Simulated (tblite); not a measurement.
Geometry relaxation, with input and output: C₃H₁₁ClGe₂O (part 4 of 4)

The same run, continued: C₃H₁₁ClGe₂O, SMILES Cl[CH2][GeH2][O]C[CH2][GeH3]; GFN2-xTB geometry optimisation, gas phase (tblite 0.8.0). It belongs to a series of runs on one base structure; here: CH2 inserted into a C-Ge bond.

Geometry of the input (Å):
```
Cl -4.5054  1.3662  0.0466
C  -2.7402  1.5074  0.2673
Ge -1.9446  -0.0072  -0.6522
O  -0.2227  0.2198  -1.0513
C  0.4033  -0.9747  -0.6923
C  1.8718  -1.0141  -0.9457
Ge 2.9033  0.3187  0.0072
H  -2.3968  2.4900  -0.1347
H  -2.5317  1.5215  1.3596
H  -2.0710  -1.2567  0.2529
H  -2.6856  -0.2121  -2.0194
H  -0.0616  -1.7842  -1.3388
H  0.1280  -1.2958  0.3548
H  2.2492  -2.0537  -0.7049
H  2.0244  -0.7916  -2.0357
H  3.6464  -0.3773  1.1924
H  3.9453  0.9067  -1.0025
H  1.9788  1.4433  0.5555
```

**Trajectory as extended XYZ, continued**
```
18
Properties=species:S:1:pos:R:3:forces:R:3 step=131 energy=-666.53466
Cl   -3.9953    1.9396    0.0229    0.0190   0.0090   0.0050
C    -2.2849    1.5785    0.3465   -0.0010  -0.0030   0.0060
Ge   -1.9324   -0.1742   -0.4763    0.0250  -0.0050  -0.0210
O    -0.2294   -0.4389   -0.1076   -0.0070  -0.0090  -0.0130
C     0.5464   -1.5256   -0.5915   -0.0070   0.0060   0.0080
C     1.8007   -0.9455   -1.2144   -0.0100  -0.0060   0.0050
Ge    2.3282    0.6002   -0.0954    0.0040   0.0010  -0.0110
H    -1.6878    2.3834   -0.0772   -0.0140   0.0020  -0.0020
H    -2.1488    1.5697    1.4256   -0.0010   0.0200   0.0110
H    -2.7639   -1.2748    0.1387   -0.0060  -0.0190  -0.0050
H    -2.1189   -0.1800   -1.9763   -0.0090  -0.0120   0.0070
H    -0.0215   -2.1388   -1.3019   -0.0070   0.0020   0.0080
H     0.8111   -2.1538    0.2664   -0.0020   0.0080  -0.0100
H     2.5816   -1.7028   -1.2740    0.0110   0.0280   0.0010
H     1.5913   -0.6006   -2.2282    0.0100   0.0050   0.0160
H     2.2496    0.2768    1.3577   -0.0050  -0.0090   0.0010
H     3.7548    0.9747   -0.3900   -0.0100  -0.0090  -0.0020
H     1.5106    1.8185   -0.3664    0.0100  -0.0070  -0.0050
18
Properties=species:S:1:pos:R:3:forces:R:3 step=135 energy=-666.53508
Cl   -3.9998    1.9316    0.0304   -0.0050   0.0080  -0.0010
C    -2.2876    1.5782    0.3480    0.0000   0.0010   0.0070
Ge   -1.9311   -0.1736   -0.4781   -0.0200  -0.0050   0.0180
O    -0.2291   -0.4346   -0.1131    0.0020   0.0120   0.0010
C     0.5448   -1.5236   -0.5921    0.0120  -0.0010  -0.0110
C     1.8004   -0.9466   -1.2139    0.0150   0.0150  -0.0040
Ge    2.3311    0.5986   -0.0970   -0.0040   0.0020   0.0290
H    -1.6982    2.3870   -0.0789   -0.0010  -0.0070  -0.0060
H    -2.1488    1.5741    1.4269    0.0070   0.0040   0.0050
H    -2.7573   -1.2812    0.1364    0.0030   0.0030  -0.0110
H    -2.1254   -0.1780   -1.9759   -0.0050  -0.0090  -0.0120
H    -0.0240   -2.1383   -1.3003    0.0000   0.0000   0.0010
H     0.8090   -2.1487    0.2672   -0.0020  -0.0100   0.0110
H     2.5838   -1.7010   -1.2724    0.0020   0.0020   0.0030
H     1.5950   -0.6000   -2.2272   -0.0040   0.0000  -0.0060
H     2.2405    0.2771    1.3573   -0.0030   0.0020  -0.0200
H     3.7618    0.9617   -0.3820    0.0010  -0.0080  -0.0050
H     1.5263    1.8236   -0.3766    0.0030  -0.0100  -0.0010
18
Properties=species:S:1:pos:R:3:forces:R:3 step=138 energy=-666.53529
Cl   -4.0046    1.9288    0.0382   -0.0100   0.0050   0.0000
C    -2.2919    1.5774    0.3544   -0.0040   0.0030   0.0010
Ge   -1.9330   -0.1715   -0.4770   -0.0110  -0.0080  -0.0070
O    -0.2265   -0.4260   -0.1259    0.0000   0.0030   0.0020
C     0.5453   -1.5207   -0.5971    0.0050   0.0040   0.0040
C     1.8070   -0.9492   -1.2122    0.0050  -0.0030  -0.0020
Ge    2.3330    0.5995   -0.0979    0.0000  -0.0120  -0.0140
H    -1.7053    2.3872   -0.0739    0.0090  -0.0010  -0.0060
H    -2.1519    1.5748    1.4332    0.0080  -0.0040   0.0050
H    -2.7492   -1.2864    0.1359   -0.0030  -0.0020   0.0010
H    -2.1386   -0.1733   -1.9747   -0.0010  -0.0040   0.0050
H    -0.0228   -2.1353   -1.3061    0.0050   0.0080  -0.0030
H     0.8012   -2.1454    0.2656   -0.0020   0.0030   0.0020
H     2.5891   -1.7058   -1.2591    0.0010   0.0020  -0.0020
H     1.6099   -0.6093   -2.2297    0.0010   0.0030   0.0040
H     2.2229    0.2857    1.3547    0.0040   0.0000   0.0080
H     3.7685    0.9505   -0.3745   -0.0020  -0.0040   0.0060
H     1.5381    1.8254   -0.3951   -0.0050   0.0050  -0.0010
18
Properties=species:S:1:pos:R:3:forces:R:3 step=142 energy=-666.53538
Cl   -4.0021    1.9347    0.0382    0.0050   0.0040   0.0050
C    -2.2905    1.5768    0.3565    0.0040  -0.0050  -0.0050
Ge   -1.9345   -0.1726   -0.4771    0.0010   0.0030   0.0070
O    -0.2265   -0.4250   -0.1291   -0.0010   0.0050   0.0000
C     0.5458   -1.5205   -0.5983   -0.0070   0.0010  -0.0010
C     1.8086   -0.9500   -1.2120   -0.0030   0.0010   0.0020
Ge    2.3299    0.6001   -0.0995   -0.0020   0.0090   0.0060
H    -1.6992    2.3841   -0.0709   -0.0030  -0.0050   0.0000
H    -2.1504    1.5718    1.4357    0.0000   0.0000  -0.0090
H    -2.7476   -1.2884    0.1371   -0.0070  -0.0060   0.0040
H    -2.1419   -0.1749   -1.9738   -0.0030  -0.0030  -0.0030
H    -0.0214   -2.1341   -1.3086    0.0000   0.0010  -0.0050
H     0.7987   -2.1453    0.2651    0.0030   0.0030   0.0000
H     2.5919   -1.7052   -1.2562    0.0000  -0.0050  -0.0040
H     1.6128   -0.6111   -2.2300    0.0030  -0.0010  -0.0010
H     2.2156    0.2900    1.3541    0.0030   0.0000   0.0010
H     3.7662    0.9496   -0.3709    0.0050   0.0010   0.0030
H     1.5357    1.8261   -0.4015    0.0020  -0.0030   0.0000
18
Properties=species:S:1:pos:R:3:forces:R:3 step=145 energy=-666.53546
Cl   -4.0040    1.9366    0.0425    0.0100   0.0020   0.0070
C    -2.2926    1.5756    0.3592   -0.0020  -0.0020  -0.0050
Ge   -1.9371   -0.1723   -0.4767   -0.0060  -0.0140  -0.0030
O    -0.2260   -0.4180   -0.1395   -0.0030  -0.0010   0.0020
C     0.5452   -1.5174   -0.6013    0.0040   0.0010  -0.0050
C     1.8123   -0.9521   -1.2106    0.0070   0.0030  -0.0020
Ge    2.3303    0.6009   -0.1007    0.0090  -0.0010   0.0070
H    -1.7002    2.3822   -0.0677   -0.0010   0.0010  -0.0030
H    -2.1512    1.5693    1.4380   -0.0020  -0.0010  -0.0030
H    -2.7442   -1.2929    0.1394    0.0030   0.0050   0.0010
H    -2.1519   -0.1741   -1.9728   -0.0030  -0.0020   0.0020
H    -0.0190   -2.1313   -1.3135   -0.0100  -0.0020   0.0000
H     0.7930   -2.1403    0.2650   -0.0020   0.0000  -0.0010
H     2.5949   -1.7087   -1.2484   -0.0070  -0.0030   0.0010
H     1.6231   -0.6167   -2.2308   -0.0010   0.0010  -0.0020
H     2.2090    0.2936    1.3528    0.0020   0.0030   0.0030
H     3.7691    0.9449   -0.3659    0.0040   0.0040   0.0030
H     1.5406    1.8270   -0.4102   -0.0020   0.0040  -0.0010
18
Properties=species:S:1:pos:R:3:forces:R:3 step=149 energy=-666.53560
Cl   -4.0054    1.9415    0.0510   -0.0120   0.0010  -0.0030
C    -2.2950    1.5732    0.3584    0.0060   0.0000   0.0040
Ge   -1.9414   -0.1750   -0.4784    0.0100   0.0080  -0.0010
O    -0.2266   -0.4096   -0.1500   -0.0040  -0.0070   0.0000
C     0.5442   -1.5126   -0.6043   -0.0030   0.0020  -0.0020
C     1.8153   -0.9524   -1.2097   -0.0030   0.0020  -0.0050
Ge    2.3337    0.6009   -0.0998    0.0050  -0.0030  -0.0010
H    -1.7021    2.3800   -0.0676    0.0040  -0.0050  -0.0080
H    -2.1504    1.5644    1.4368    0.0040  -0.0020   0.0030
H    -2.7391   -1.2981    0.1435   -0.0030  -0.0020   0.0060
H    -2.1623   -0.1800   -1.9731   -0.0060  -0.0030  -0.0030
H    -0.0188   -2.1270   -1.3175    0.0000  -0.0010   0.0110
H     0.7877   -2.1323    0.2656   -0.0090  -0.0060  -0.0070
H     2.5938   -1.7131   -1.2453    0.0020   0.0000   0.0060
H     1.6291   -0.6185   -2.2308    0.0040   0.0100  -0.0050
H     2.2049    0.2973    1.3539   -0.0030   0.0020   0.0030
H     3.7753    0.9396   -0.3562    0.0040   0.0050  -0.0010
H     1.5484    1.8282   -0.4176    0.0040   0.0000   0.0030
18
Properties=species:S:1:pos:R:3:forces:R:3 step=152 energy=-666.53571
Cl   -4.0061    1.9470    0.0568   -0.0020  -0.0030  -0.0030
C    -2.2959    1.5713    0.3587   -0.0010  -0.0020   0.0010
Ge   -1.9444   -0.1769   -0.4794   -0.0050   0.0060   0.0010
O    -0.2276   -0.4034   -0.1590    0.0000   0.0030   0.0050
C     0.5430   -1.5087   -0.6072   -0.0060  -0.0020   0.0000
C     1.8174   -0.9525   -1.2095   -0.0040  -0.0010   0.0030
Ge    2.3362    0.6012   -0.0999   -0.0090   0.0050  -0.0020
H    -1.7007    2.3759   -0.0684    0.0000  -0.0050  -0.0030
H    -2.1487    1.5599    1.4367    0.0060   0.0020   0.0010
H    -2.7340   -1.3041    0.1470    0.0000   0.0050   0.0040
H    -2.1736   -0.1851   -1.9731   -0.0040  -0.0020  -0.0010
H    -0.0198   -2.1237   -1.3196    0.0020  -0.0070  -0.0060
H     0.7807   -2.1278    0.2649    0.0020  -0.0010  -0.0060
H     2.5941   -1.7154   -1.2391    0.0040   0.0020  -0.0020
H     1.6364   -0.6199   -2.2322    0.0050   0.0030   0.0040
H     2.1988    0.3004    1.3535   -0.0010   0.0010   0.0050
H     3.7793    0.9371   -0.3496    0.0090   0.0020  -0.0020
H     1.5561    1.8312   -0.4218    0.0050  -0.0070   0.0020
18
Properties=species:S:1:pos:R:3:forces:R:3 step=156 energy=-666.53577
Cl   -4.0061    1.9489    0.0574    0.0040  -0.0030   0.0000
C    -2.2961    1.5706    0.3583   -0.0020   0.0010  -0.0020
Ge   -1.9462   -0.1777   -0.4792   -0.0030  -0.0020   0.0010
O    -0.2289   -0.4027   -0.1592    0.0010  -0.0050  -0.0060
C     0.5417   -1.5078   -0.6081    0.0050  -0.0020  -0.0020
C     1.8172   -0.9519   -1.2088    0.0010   0.0000   0.0000
Ge    2.3373    0.6010   -0.0984    0.0050  -0.0050   0.0010
H    -1.6996    2.3726   -0.0718   -0.0020   0.0010   0.0010
H    -2.1467    1.5608    1.4361    0.0020   0.0030  -0.0030
H    -2.7334   -1.3058    0.1486   -0.0020   0.0050   0.0030
H    -2.1777   -0.1868   -1.9729   -0.0010  -0.0020   0.0040
H    -0.0200   -2.1234   -1.3212    0.0000   0.0030  -0.0030
H     0.7794   -2.1273    0.2635    0.0000  -0.0040   0.0000
H     2.5934   -1.7154   -1.2395   -0.0020   0.0030   0.0040
H     1.6381   -0.6176   -2.2314   -0.0010   0.0030   0.0040
H     2.2007    0.3015    1.3557    0.0000   0.0000  -0.0010
H     3.7809    0.9375   -0.3497   -0.0040  -0.0020   0.0010
H     1.5571    1.8298   -0.4205   -0.0020   0.0070   0.0000
```

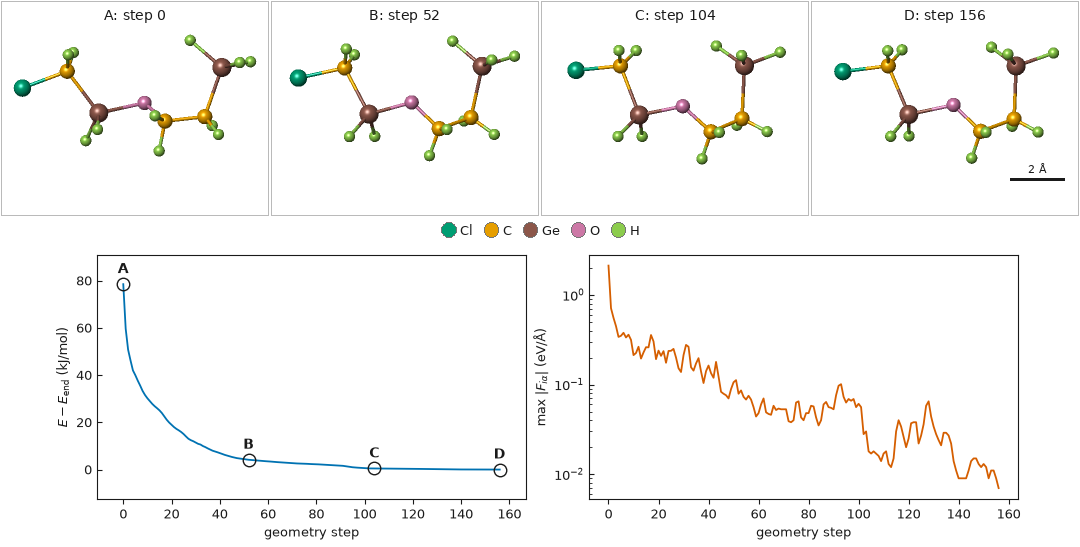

*Frames of the relaxation (ball-and-stick view, seen at a tilt) above the curves, on which the letters mark them (steps are counted from 0).*

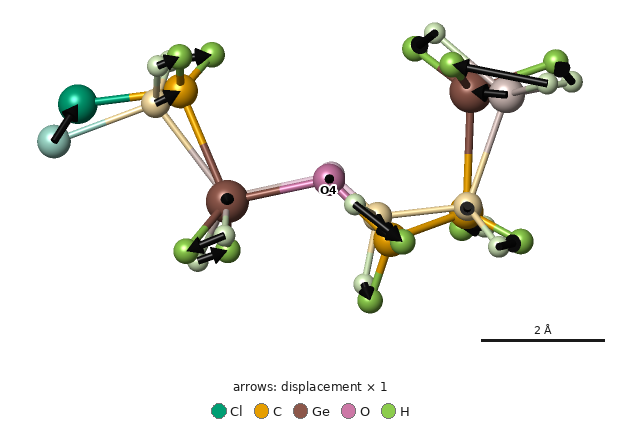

*Start (faint) and end (solid) with the displacements as black arrows, at true length (ball-and-stick view, seen at a tilt). The two geometries are laid on each other by the best rigid fit.*

The atom that moves furthest after the best rigid fit is H16 (1.61 Å). By element the largest moves are H 1.61 Å, O 1.08 Å, Cl 0.78 Å, Ge 0.63 Å, C 0.55 Å. Among the contacts that change: Ge7–H16 1.562 → 1.491 Å, Ge7–H17 1.566 → 1.503 Å, Ge3–H11 1.569 → 1.512 Å, C6–H14 1.132 → 1.089 Å. Among the angles that change: Ge3–O4–C5 105.5° → 124.8°, C2–Ge3–O4 113.7° → 102.1°, C5–C6–Ge7 115.0° → 106.7°. After 156 geometry steps the energy has fallen by 78.5 kJ/mol. The largest force component goes from 2.1 to 0.007 eV/Å. (Atoms are counted from 1 in the order of the input.)

**Key numbers**

- outcome: converged
- total energy: −666.5358 eV
- wall time: 2.5 s
- peak memory: 0.18 GiB

Hardware: one thread of Arm Neoverse N1. The host was shared with other jobs.
